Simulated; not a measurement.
**Single-point calculation of C$_{3}$HF$_{3}$ (charge −1)**

- system: C$_{3}$HF$_{3}$, charge −1, multiplicity 2
- method: CCSD(T)/6-31G, UHF

The geometry is that of the parent species in another charge or spin state. The geometry comes from this level: PBE0-D4/def2-TZVP.

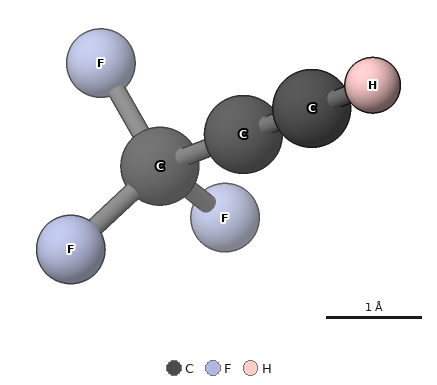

*The structure as given in the input (ball-and-stick view, seen at a tilt).*

Bond lengths as drawn: C–C 1.20 to 1.46 Å, C–F 1.34 Å and C–H 1.07 Å.

**Input**
```yaml
crystal:
  periodic: [false, false, false]
  atoms:
    - {symbol: C, position_ang: [1.240120, -1.224310, 0.056870]}
    - {symbol: C, position_ang: [0.389860, -0.384860, 0.017830]}
    - {symbol: C, position_ang: [-0.649470, 0.641190, -0.029790]}
    - {symbol: F, position_ang: [-1.829820, 0.117340, -0.368360]}
    - {symbol: F, position_ang: [-0.353670, 1.586810, -0.924540]}
    - {symbol: F, position_ang: [-0.794980, 1.236310, 1.156350]}
    - {symbol: H, position_ang: [1.997970, -1.972480, 0.091640]}
basis:
  gaussian:
    orbitals: 6-31G
total_charge: -1
magnetization:
  spin_polarized: true
  initial_magnetization: 1
correlation:
  method: ccsd_t
  frozen_orbitals: {C: 1, F: 1, H: 0}
scf:
  omitted_lower_state_checks: [cluster_reference, increment]
```

Launch command:
```bash
dft run run.yaml --threads 1 --pin off --max-ram 3480MiB --events-out events.jsonl --progress --plain --runs-dir runs
```

**The program's output**
```
Functional definition: HF
  name "HF"
  exchange = exact_x
  correlation = 0
these checks for a lower state are left out or cut short: cluster_reference, increment
638 factors; integrals over basis functions are off by at most 1.8e-4 eV
mean field evaluation 1: about -11209.7622 eV, gradient 3.2e1 eV
mean field evaluation 2: about -11209.7857 eV, gradient 3.2e1 eV
mean field evaluation 4: about -11215.6750 eV, gradient 2.9e0 eV
mean field evaluation 8: about -11215.7472 eV, gradient 2.3e-1 eV
mean field evaluation 16: about -11215.7508 eV, gradient 6.1e-2 eV
mean field evaluation 32: about -11215.7513 eV, gradient 1.8e-5 eV
mean field evaluation 64: about -11215.7513 eV, gradient 1.6e-7 eV
mean field evaluation 96: about -11215.7512 eV, gradient 1.7e-2 eV
mean field evaluation 128: about -11215.7513 eV, gradient 1.7e-2 eV
mean field -11215.75127620 eV, -412.1712570909 hartree, gradient 2.6e-10 eV, S^2 0.764311; 7 other end points of the search recorded, 0 dependent functions left out
6 core orbitals not correlated: weight in the atoms' cores, before any rotation towards them, 1.000 or more for the frozen orbitals, at most 0.000 for the correlated occupied ones
reference -11215.75127620 eV, -412.1712570909 hartree; 18, 17 occupied and 32, 33 virtual orbitals, 638 factors
second order -16.39423757 eV of doubles, -0.00000000 eV of singles
cycle   1  -16.25731300 eV  change    1.4e-1 eV  update   1.0e-1
cycle   2  -16.72925389 eV  change   -4.7e-1 eV  update   3.3e-2
cycle   3  -16.86810604 eV  change   -1.4e-1 eV  update   1.8e-2
cycle   4  -16.87344090 eV  change   -5.3e-3 eV  update   6.2e-3
cycle   5  -16.87217085 eV  change    1.3e-3 eV  update   3.0e-3
cycle   6  -16.87154361 eV  change    6.3e-4 eV  update   1.0e-3
cycle   7  -16.87146637 eV  change    7.7e-5 eV  update   4.1e-4
cycle   8  -16.87155015 eV  change   -8.4e-5 eV  update   1.5e-4
cycle   9  -16.87156869 eV  change   -1.9e-5 eV  update   5.3e-5
cycle  10  -16.87155284 eV  change    1.6e-5 eV  update   2.6e-5
perturbative correction -0.39890040 eV, -0.0146593192 hartree
Total energy: -11233.02172944 eV, -412.8059345412 hartree
Checks for a lower state left out: cluster_reference, increment
```

**Results in brief**

- outcome: converged
- total energy: −412.805935 hartree
- SCF energy: −412.171257 hartree
- MP2 energy: −412.773734 hartree
- CCSD energy: −412.791275 hartree
- correlation energy: −0.634677 hartree
- (T) correction: −0.014659 hartree
- basis functions: 56
- T1 diagnostic: 0.014
- ⟨S²⟩: 0.764
- SCF solution under orbital rotations: stable
- hardware: 1 thread of Intel Xeon @ 2.50GHz (Skylake/Cascade Lake), 16 GiB of memory available, shared host
- wall time: 26 s
- peak memory: 0.26 GiB
